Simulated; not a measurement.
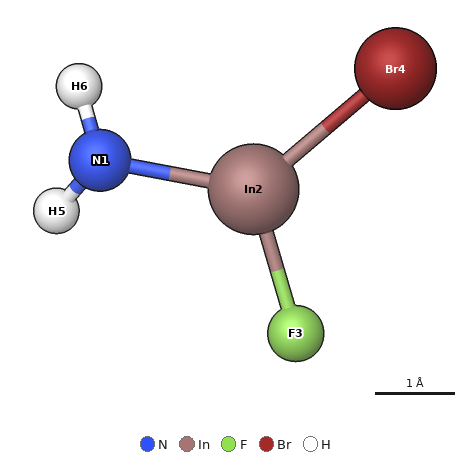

The input geometry (ball-and-stick view, seen at a tilt; atoms are numbered from 1 in the order of the input). Sticks mark near contacts. Bond lengths as drawn: Br–In 2.44 Å, F–In 1.94 Å, H–N 1.01 Å and In–N 2.00 Å.

## Molecular dynamics of InNH2BrF

The run: molecular dynamics of InNH2BrF. Method and program: RKS PBE, rpa/def2-SVP.

The geometry comes from this level: PBE0-D4/def2-TZVP.

## Input file
```yaml
crystal:
  periodic: [false, false, false]
  atoms:
    - {symbol: N, position_ang: [-0.003888, 1.242109, -0.097075]}
    - {symbol: In, position_ang: [0.152696, -0.750679, -0.021319]}
    - {symbol: F, position_ang: [1.472585, -1.481297, 1.201225]}
    - {symbol: Br, position_ang: [-0.939503, -2.388964, -1.456610]}
    - {symbol: H, position_ang: [0.248719, 1.717234, 0.758954]}
    - {symbol: H, position_ang: [-0.888609, 1.597698, -0.431574]}
basis:
  gaussian: {orbitals: def2-SVP}
hamiltonian: {xc: {name: PBE}}
correlation: {method: rpa}
md: {timestep: 2 fs, n_steps: 20, ensemble: nve, temperature: 700, initial_velocities: maxwell_boltzmann, seed: 750}
```

Launch command:
```bash
dft run in.yaml --threads 4 --pin off --events-out ev --progress --plain --max-ram 10444MiB
```

## The program's output
```
Error: forces are implemented only for Hartree–Fock and Kohn–Sham states of molecules, for MP2, coupled cluster and FCI on these and for active spaces without a correction or with SC-NEVPT2: ask for no forces
```

## Outcome

| quantity | value |
| --- | --- |
| outcome | refused by the program |
| hardware | 4 threads of Arm Neoverse V1, 23 GiB of memory available, shared host |

## Diagnosis

The program refused the input: “forces are implemented only for Hartree–Fock and Kohn–Sham states of molecules, for MP2, coupled cluster and FCI on these and for active spaces without a correction or with SC-NEVPT2: ask for no forces”

The run behind this (6 atoms in its input) lasted 0.05 s of wall time on 4 threads of Arm Neoverse V1. The machine was shared with other jobs. The program was a development build.
